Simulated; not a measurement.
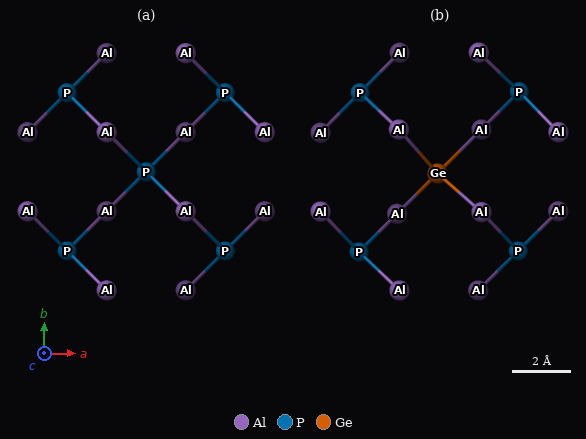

Left: perfect AlP. Right: the same region with one point defect, after relaxing the atoms in a supercell of 64 sites. A ball-and-stick model of the atoms within 4.6 Å of one point, in a slice 4.2 Å thick across the line of sight, seen along the c axis.

These are results of DFT, PBEsol, PAW, plane waves, not measurements. (plane-wave cutoff 420 eV; k-point mesh 1 × 1 × 1; mesh shifted by (0.25, 0.25, 0.25); collinear spin) Fermi-Dirac smearing of 0.01 eV. A uniform background neutralises the charged cell. The axes drawn are those of the host's conventional cell.

### What kind of defect was made?

A phosphorus atom is replaced by germanium.

The charge state of the cell is +1.

### How does the lattice respond?

In the host the P atom has 4 Al at 2.37 Å; the Ge atom ends with 4 Al at 2.42 to 2.53 Å. Of the host's atoms, an aluminium atom moves furthest from its site, by 0.15 Å. The Ge atom itself moves 0.10 Å from where it was put. The cell's net moment is 2.00 μB.

Limits of the set-up: the cell is charged, on a uniform background, and energies carry no finite-size correction.

Run time: the PBEsol relaxation behind this (64 atoms in its input) took 4.1 s of wall time on one NVIDIA GB200 GPU, with 8 threads of Arm Neoverse V2. The machine was shared, so the time is rough. The program was a development build.
